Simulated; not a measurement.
A series of calculations on Si₂H₇Cl

Part 1: Relaxation

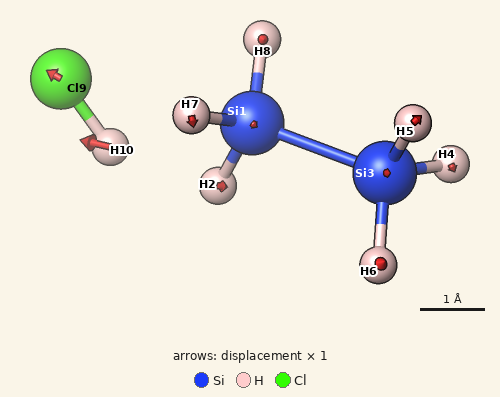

This is a relaxation of Si$_{2}$H$_{7}$Cl. The starting structure is drawn; red arrows show the displacements, at their true length. The two geometries are superimposed by the best rigid fit.

The picture is a ball-and-stick view, seen at a tilt.

The run was meant to prepare an end point of a later path (reaction) calculation, from a guessed geometry; whether the relaxed structure still is that end point isn't judged here.

Theory: RKS PBE0-D4/def2-SVP. (no spin polarisation; force threshold 0.03 eV/Å; at most 50 steps)

### Describe the change and its energy.

The largest move after the best rigid fit is that of H10, 0.59 Å. Largest moves by element: H 0.59 Å, Cl 0.28 Å, Si 0.12 Å. Among the contacts that change: Cl9–H10 1.330 → 1.286 Å, Si1–H2 1.476 → 1.499 Å. The energy falls by 0.092 eV in 10 accepted moves (11 points after the start). Largest force component: 1.1 eV/Å at the start, 0.0052 eV/Å at the end. The line search rejected the trial step at point 10 of the run, counted from 0. The forces were under the threshold at step 8 (counted from 0), but the run went on from there. The run took 20 s on 2 threads of Arm Neoverse V1, with other jobs on the host, peak memory 0.18 GiB.

Part 2: Relaxation

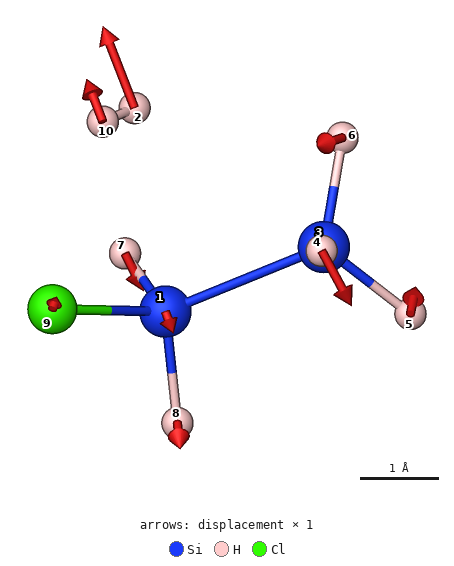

This is a relaxation of Si$_{2}$H$_{7}$Cl. The starting structure is drawn; red arrows show the displacements, at their true length. The two geometries are superimposed by the best rigid fit.

Style: ball-and-stick. Shown at a tilt.

The run was meant to prepare an end point of a later path (reaction) calculation, from a guessed geometry; whether the relaxed structure still is that end point isn't judged here.

Level of theory: RKS PBE0-D4/def2-SVP. Settings: no spin polarisation; force threshold 0.03 eV/Å; at most 50 steps.

### Which element moves most?

Hydrogen: up to 1.14 Å, against 0.31 Å for silicon.

### Describe the change and its energy.

H2 moves most after the best rigid fit: 1.14 Å. Largest moves by element: H 1.14 Å, Si 0.31 Å, Cl 0.21 Å. Some distances before and after: H2–H10 0.719 → 0.763 Å, Si1–Cl9 2.113 → 2.082 Å, Si1–Si3 2.353 → 2.341 Å. Among the angles between lasting bonds that change: H8–Si1–Cl9 105.8° → 108.0°, Si3–Si1–Cl9 109.5° → 107.4°. Among other motions, groups turn about Si1–Si3 by about 40°. After 14 accepted moves (16 points after the start) the energy has fallen by 18.2 kJ/mol. Largest force component: 1.5 eV/Å at the start, 0.026 eV/Å at the end. The line search rejected the trial steps at points 4, 8 of the run, counted from 0. The forces were under the threshold at step 11 (counted from 0), but the run went on from there.

Limits of the set-up: the start holds two separate molecules, 2.4 Å apart at their closest, whose relative position is a soft coordinate.

Part 3: Path

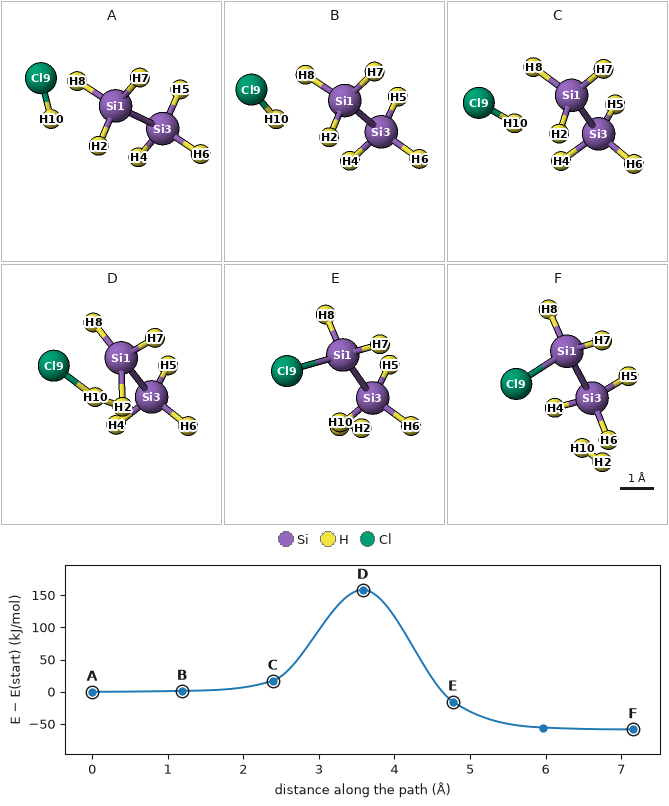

A nudged-elastic-band calculation for Si2H7Cl, made up at the start of Si₂H₆ and HCl. Images are numbered from 0 (start) to 6 (end). Frames A to F are images 0, 1, 2, 3, 4, 6. The picture is a ball-and-stick view, seen from a free direction.

These are results of RKS PBE0-D4/def2-SVP, not measurements. Settings: 5 movable images; climbing image; force threshold 0.05 eV/Å; iteration limit 60; starting path through a guess of the saddle point.

> What happens along the path, and what is the barrier?

Breaking: Cl9–H10 (1.29 → 1.60 at the top → 2.93 Å), Si1–H2 (1.50 → 1.70 at the top → 4.08 Å). Forming: H2–H10 (2.56 → 0.98 at the top → 0.76 Å), Si1–Cl9 (3.71 → 2.55 at the top → 2.08 Å). The highest point, image 3, lies 158.3 kJ/mol above the start and 216.6 kJ/mol above the end; the end is at −58.2 kJ/mol relative to the start. The band converged in 26 iterations. The largest component of the band force went from 3 to 0.029 eV/Å. The climbing image converged on the top of the path. Its vibrational analysis gives one imaginary mode (1029i cm⁻¹), as a transition state must have.

Limits of the set-up: the start holds two separate molecules, 2.6 Å apart at their closest, whose relative position is a soft coordinate.

Cost: 3.6 min on 2 threads of Arm Neoverse V1, with other jobs on the host, peak memory 0.2 GiB.
